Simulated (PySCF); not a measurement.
# C$_{5}$H$_{14}$OSi$_{3}$: what the fields show

Input

```
{"job": {"kind": "nmr", "xc": "PBE0", "basis": "pcSseg-1"}, "charge": 0, "multiplicity": 1}
Si     3.906803    -0.165738    -0.559442
C      2.117682     0.348505    -0.299520
C      1.435006     0.257552     0.840069
Si    -0.364523     0.773384     1.058399
O     -0.909633     1.397455    -0.339526
Si    -1.234664     1.500544    -1.918942
C     -1.421090    -0.724083     1.509947
C     -2.809227    -0.868494     0.951425
C     -1.725844    -1.777005     0.478350
H      4.466171    -0.679353     0.692687
H      3.964136    -1.206973    -1.591132
H      4.681240     0.995786    -1.008085
H      1.596973     0.756155    -1.161103
H      1.940565    -0.144750     1.710743
H     -0.542553     1.875150     2.007540
H     -2.669185     1.766411    -2.007607
H     -0.888180     0.235894    -2.571414
H     -0.422633     2.602884    -2.429976
H     -1.291951    -1.094873     2.520352
H     -3.159697    -0.106569     0.271698
H     -3.582222    -1.271238     1.589833
H     -1.744833    -2.812144     0.788474
H     -1.347093    -1.631513    -0.522690
```

Command:

```sh
OMP_NUM_THREADS=1 python probes_run.py task.json out
```

Geometry: GFN2-xTB.

Level of theory: PBE0/pcSseg-1, SCF density, gas phase, non-relativistic in PySCF.

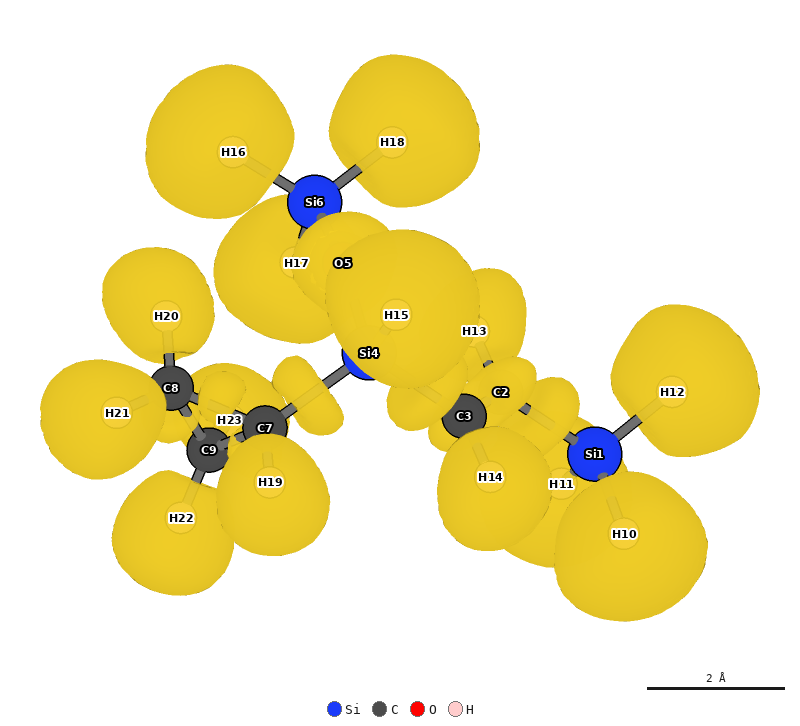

Figure 1. Isosurface of the ELF at 0.8 (yellow), seen at a tilt. Core shells and regions of very low density are left out.

Question: What do the ELF domains correspond to?

Answer: The surface consists of four regions between bonded C–C atoms (shared pairs), three regions between bonded C–Si atoms (shared pairs), 14 regions around hydrogen nuclei and one region wrapped around O (its lone pairs, merged into a ring or cap).


C–C (1.33 Å): the ELF peaks at about 0.90 between the atoms (a multiple bond). Si–O (1.62 Å): the ELF peaks at about 0.85 between the atoms: a short, strongly polar bond.

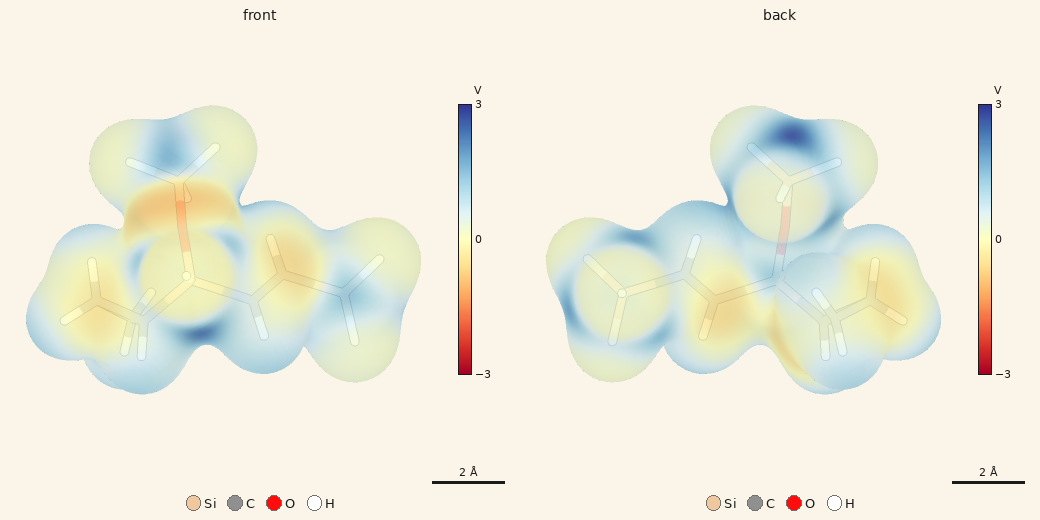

Figure 2. The molecular electrostatic potential painted on the density surface at 0.004 e/bohr³, seen from the front and from behind; red is negative and blue positive.

Question: Where is the surface potential most negative and most positive?

Answer: The most negative region (about −0.8 V) lies over O5, the most positive (about +2.3 V) over Si4 and Si6.

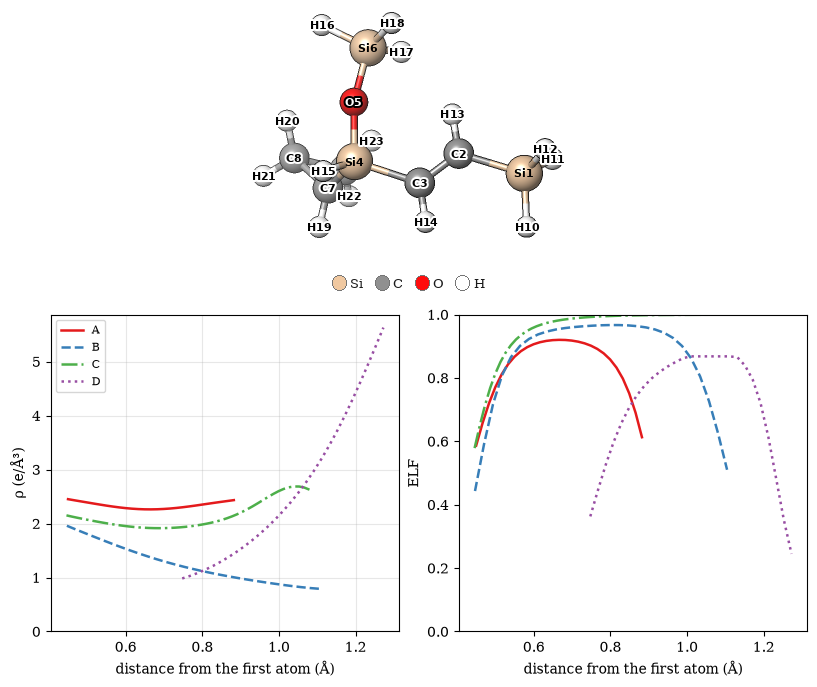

Figure 3. Total electron density and ELF along straight lines between neighbouring atoms. The curves leave out the atomic cores. The structure is drawn too.

Question: Which curve belongs to which contact (C–C, C–H, C–Si and Si–O)? The first atom named is at distance zero.

Answer: Curve A: C–C (1.33 Å): ρ is about 2.3 e/Å³ halfway; the ELF peaks at about 0.90 between the atoms; a short, multiple covalent bond. Curve B: C–Si (1.88 Å): ρ at the midpoint is about 0.94 e/Å³; the ELF peaks at about 0.95 between the atoms: a shared electron pair. Curve C: C–H (1.08 Å): ρ at the midpoint is about 2 e/Å³; the ELF climbs to about 1 towards the hydrogen, as it does in any bond to H: a covalent bond by its length. Curve D: Si–O (1.62 Å): ρ is about 1.1 e/Å³ halfway; the ELF peaks at about 0.85 between the atoms; a short, strongly polar bond.

Timing: the PBE0/pcSseg-1 NMR shielding run behind this (23 atoms in its input) took 2.3 min (wall time) on one thread of Arm Neoverse N1, with a peak memory of 1.1 GiB. The host was shared with other jobs.
